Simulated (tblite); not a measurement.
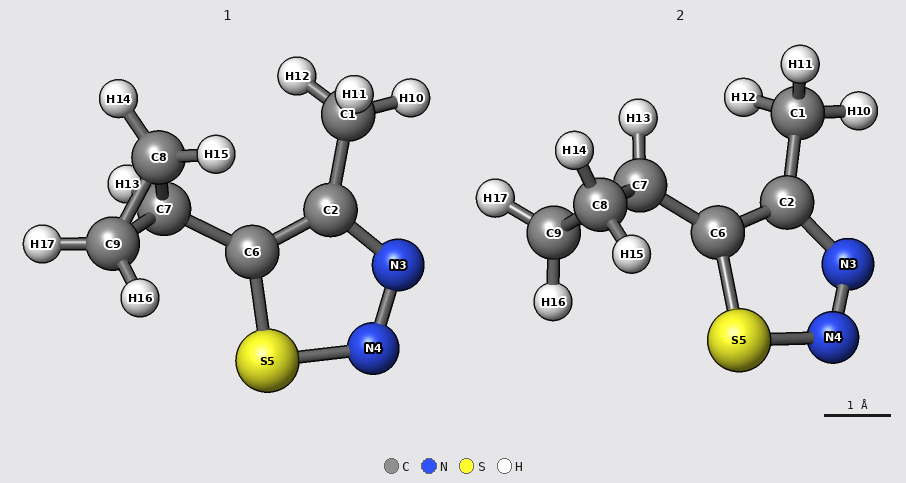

Two geometries of C$_{6}$H$_{8}$N$_{2}$S, drawn at one scale. One is the start of a relaxation, the other its converged end. Style: ball-and-stick. Shown at a tilt.

These are results of GFN2-xTB geometry optimisation, gas phase (tblite), not measurements. 

> Which of the two is the end point?

Structure 2 is the relaxed one. Over 155 geometry steps the energy falls by 41.0 kJ/mol. The largest move after the best rigid fit is that of H15, 1.72 Å. Largest moves by element: H 1.72 Å, S 1.22 Å, C 0.93 Å, N 0.71 Å. Near-neighbour distances that change, for instance: C6–C7 1.554 → 1.458 Å, N3–N4 1.334 → 1.255 Å, C2–N3 1.377 → 1.342 Å, C1–H10 1.108 → 1.086 Å. Bond angles that change, for instance: C2–N3–N4 112.5° → 115.7°, N4–S5–C6 93.5° → 91.4°. Among other motions, torsion angles change about C6–C7 by about 85°.
